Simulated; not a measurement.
# Zr2CO2 MXene, 4 layers (80 atoms): cost and accuracy of settings, part 3 of 3

Aim: see how far forces, energy and gap of Zr2CO2 MXene, 4 layers (80 atoms) move when the settings change, and what each change costs. A setting counts as converged where the r.m.s. difference of forces stays under 1 % of the r.m.s. force.

Kohn-Sham DFT, PBE+D3(BJ), PAW (set soft_2), plane waves.

The cell: 16 C, 32 Zr and 32 O. The cell is under 6 Å thick along two periodic directions.

So far, spacing of highest filled and lowest empty level: step 8 (the reference in detail) 0.745.

## 9. Structure statistics

These statistics describe the geometry on which the runs were made.

Normalised to the volume that the atoms fill. g(r), total and by pair (bins of 0.2 Å):

| r (Å) | total | O-O | O-Zr | O-C | Zr-Zr | Zr-C | C-C |
| --- | --- | --- | --- | --- | --- | --- | --- |
| 2.10 | 2.88 | 0.00 | 9.00 | 0.00 | 0.00 | 0.00 | 0.00 |
| 2.30 | 2.19 | 0.00 | 0.09 | 0.00 | 0.00 | 13.50 | 0.00 |
| 2.50 | 0.24 | 0.00 | 0.00 | 0.00 | 0.00 | 1.50 | 0.00 |
| 2.70 | 0.00 | 0.00 | 0.00 | 0.00 | 0.00 | 0.00 | 0.00 |
| 2.90 | 0.21 | 0.00 | 0.00 | 1.30 | 0.00 | 0.00 | 0.00 |
| 3.10 | 1.28 | 0.00 | 0.00 | 8.00 | 0.00 | 0.00 | 0.00 |
| 3.30 | 3.55 | 7.95 | 0.00 | 0.00 | 11.00 | 0.00 | 13.10 |
| 3.50 | 0.47 | 2.25 | 0.00 | 0.00 | 0.23 | 0.00 | 1.81 |
| 3.70 | 0.58 | 0.00 | 1.81 | 0.00 | 0.00 | 0.00 | 0.00 |
| 3.90 | 0.31 | 0.00 | 0.98 | 0.00 | 0.00 | 0.00 | 0.00 |
| 4.10 | 1.33 | 0.00 | 1.67 | 0.00 | 0.00 | 4.97 | 0.00 |
| 4.30 | 0.00 | 0.00 | 0.00 | 0.00 | 0.00 | 0.00 | 0.00 |
| 4.50 | 0.66 | 0.00 | 0.00 | 4.14 | 0.00 | 0.00 | 0.00 |
| 4.70 | 0.41 | 0.67 | 0.00 | 0.00 | 1.87 | 0.00 | 0.00 |
| 4.90 | 1.49 | 1.75 | 3.57 | 0.00 | 0.43 | 0.00 | 0.00 |
| 5.10 | 0.99 | 0.67 | 2.36 | 0.00 | 0.82 | 0.00 | 0.00 |
| 5.30 | 2.05 | 0.00 | 3.09 | 0.70 | 0.00 | 5.95 | 0.00 |
| 5.50 | 0.23 | 0.00 | 0.00 | 1.44 | 0.00 | 0.00 | 0.00 |
| 5.70 | 0.85 | 0.00 | 0.00 | 5.33 | 0.00 | 0.00 | 0.00 |
| 5.90 | 1.70 | 4.36 | 0.00 | 0.00 | 4.99 | 0.00 | 4.96 |
| 6.10 | 0.32 | 1.15 | 0.00 | 0.00 | 0.84 | 0.00 | 0.00 |
| 6.30 | 0.34 | 0.00 | 0.00 | 0.53 | 0.00 | 1.58 | 0.00 |
| 6.50 | 0.16 | 0.00 | 0.00 | 1.02 | 0.00 | 0.00 | 0.00 |
| 6.70 | 0.93 | 1.85 | 0.57 | 0.00 | 1.85 | 0.00 | 3.69 |
| 6.90 | 1.52 | 1.77 | 3.23 | 0.00 | 1.27 | 0.00 | 0.00 |
| 7.10 | 1.28 | 0.00 | 1.69 | 0.56 | 0.05 | 4.02 | 0.00 |
| 7.30 | 0.74 | 0.16 | 0.00 | 3.75 | 0.13 | 0.53 | 0.26 |
| 7.50 | 0.88 | 1.31 | 0.55 | 1.22 | 1.75 | 0.00 | 0.52 |

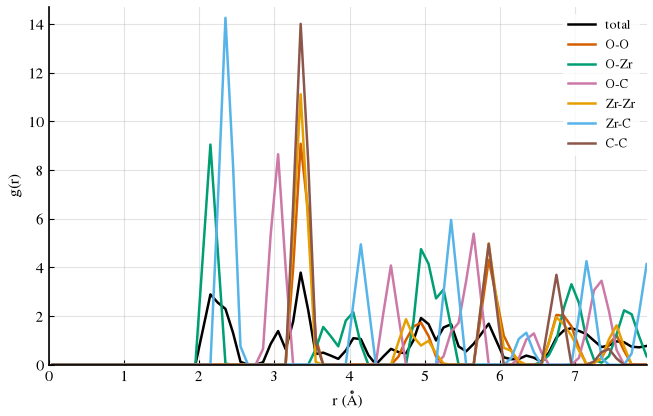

Pair distribution functions, lightly smoothed.

Bonds by pair of elements; cutoffs follow the first minimum of g(r), held within bounds set by covalent radii, and pairs that aren't listed don't count as bonded:

| pair A-B | cutoff (Å) | bonds | mean length (Å) | spread (Å) | shortest (Å) | B about A | A about B |
| --- | --- | --- | --- | --- | --- | --- | --- |
| O-Zr | 2.82 | 96 | 2.16 | 0.015 | 2.12 | 3 | 3 |
| Zr-C | 2.81 | 96 | 2.38 | 0.015 | 2.35 | 3 | 6 |

How many atoms have how many bonded neighbours:

| element | mean | 3 | 6 |
| --- | --- | --- | --- |
| C | 6 | 0 | 16 |
| O | 3 | 32 | 0 |
| Zr | 6 | 0 | 32 |

With the cutoffs above, all C atoms have 6, all O atoms have 3 and all Zr atoms have 6 bonded neighbours.

The surroundings of O50, picked at random, nearest first, numbered as they follow in the input and with coordinates relative to it.

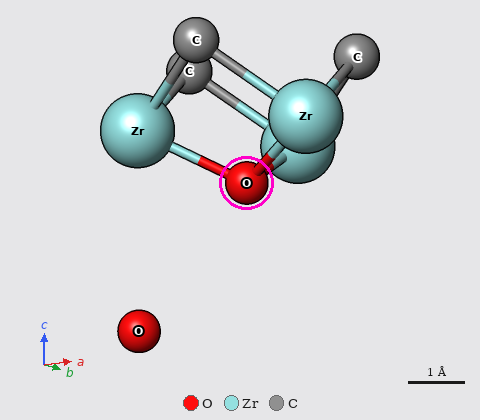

The atoms of the table, within 3.3 Å (arrows a, b, c point along x, y, z); some may hide others; the central atom is ringed.

| atom | x | y | z | distance (Å) | bonds | Löwdin charge (e) | Fx | Fy | Fz (eV/Å) |
| --- | --- | --- | --- | --- | --- | --- | --- | --- | --- |
| O50 | 0.00 | 0.00 | 0.00 | 0.00 | 3 | -0.66 | 0.14 | 0.04 | 0.80 |
| Zr43 | 0.00 | 1.94 | 0.95 | 2.16 | 6 | 1.19 | -0.02 | -0.17 | -1.34 |
| Zr58 | -1.69 | -0.99 | 0.94 | 2.17 | 6 | 1.20 | 0.38 | -0.01 | -1.16 |
| Zr48 | 1.71 | -0.98 | 0.93 | 2.18 | 6 | 1.20 | -0.44 | -0.03 | -1.07 |
| C46 | 0.01 | -1.95 | 2.30 | 3.02 | 6 | -0.92 | 0.13 | 0.03 | -0.03 |
| C41 | -1.69 | 0.98 | 2.31 | 3.02 | 6 | -0.92 | 0.19 | -0.04 | -0.06 |
| C51 | 1.71 | 0.98 | 2.31 | 3.03 | 6 | -0.92 | -0.12 | -0.06 | -0.15 |
| O39 | -1.67 | -0.97 | -2.71 | 3.32 | 3 | -0.66 | -0.11 | -0.05 | -0.69 |

The column of bonds counts only the pairs O-Zr within 2.82 Å, Zr-C within 2.81 Å; other neighbours, such as metal atoms beside each other in a compound, aren't counted, and periodic images can show an atom twice.

## 10. Summary of results

```
free energy per atom                             : -1952.1408 eV/atom
r.m.s. force component                           : 0.4174 eV/Å
gap (highest filled to lowest empty level) : 0.7453 eV
potential in mid-vacuum, over the Fermi level    : 5.035 eV
wall time of the 5 DFT runs                      : 10 min
```

No finished run tests a higher cutoff or a denser k-mesh on its own, so convergence there is open. Of the numerical variants, cutoff 300 eV (7.0 %) and Γ point alone (42 %) lie over 1 %. Among the changes of functional, dispersion, potentials or spin set against this reference, functional BLYP+D3(BJ) moves the forces most, by 97 meV/Å r.m.s. (23 %).

Between filled and empty levels lie 0.745 eV on the run's k-points; the mesh holds the band edges only if they fold onto it, so the gap at this level can be narrower or closed, while semilocal functionals tend to narrow gaps against experiment. The potential stands 5.39 eV above the highest filled level over the upper face and 5.43 eV under the lower one, a reading of the ionisation potential at this level on the run's k-points, but a rough one: there is no dipole correction, and the values are taken inside the vacuum, not at the faces. With the cutoffs above, all C atoms have 6, all O atoms have 3 and all Zr atoms have 6 bonded neighbours.

What to keep in mind: The geometry was built by rule and isn't relaxed at this level: its force components are 0.42 eV/Å r.m.s.

Wall times in the study that this comes from, which may hold more runs than are used here (Zr2CO2, 80 atoms), all on 4 threads of Arm Neoverse V2, shared host:

| run | level | k-mesh | cutoff | wall time |
| --- | --- | --- | --- | --- |
| SCF and DOS | PBE+D3(BJ) | 2×2×1 | 420 eV | 4.7 min |
| SCF and DOS | PBE+D4 | 2×2×1 | 420 eV | 2.1 min |
| SCF and DOS | BLYP+D3(BJ) | 2×2×1 | 420 eV | 2 min |
| SCF and DOS (altered settings) | PBE+D3(BJ) | 1×1×1 | 420 eV | 24 s |
| SCF and DOS (altered settings) | PBE+D3(BJ) | 2×2×1 | 300 eV | 76 s |

[Logs are printed without paths, hosts, clocks, repeated set-up lines and the standing remarks that a program may print on its own settings, such as how far it seeks lower states.]

[Hosts, paths, dates, database ids (printed as entryN), source tags and the programs' standing remarks are cut or masked in the printed files.]
